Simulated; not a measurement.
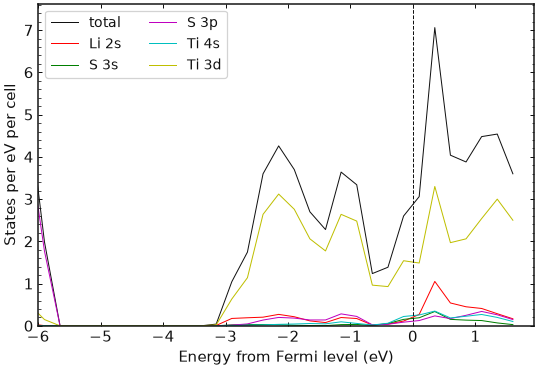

Density of states of LiTiS, space group P4/nmm, 6 atoms in the cell, a structure borrowed from another compound, cell charge −2 e. DFT with r2SCAN, PAW plane waves, spin-polarised, 6×6×4 k mesh, 500 eV cutoff, Fermi-Dirac smearing of 0.1 eV. Energies are counted from the Fermi level. The partial curves are projected on Löwdin-orthogonalised atomic shells.

It is a metal. The density of states at the Fermi level isn't well fixed here: it changes fast, and within 0.3 eV it runs from 1.9 to 6.3 per eV and cell. The tallest peak in the window is at 0.3 eV; by projected weight it is Ti 3d (60 %) and Li 2s (20 %).

The structure was built from a prototype or by substitution, so it need not be a known phase. The atoms aren't at rest in this cell (largest force 3.1 eV/Å), so the relaxed material can differ. The run started without moments. The cell carries a charge of -2 e on a uniform background.

Cost: the run behind this (6 atoms in its input) needed 77 s of wall time on one thread (processor not recorded). The program was a development build.
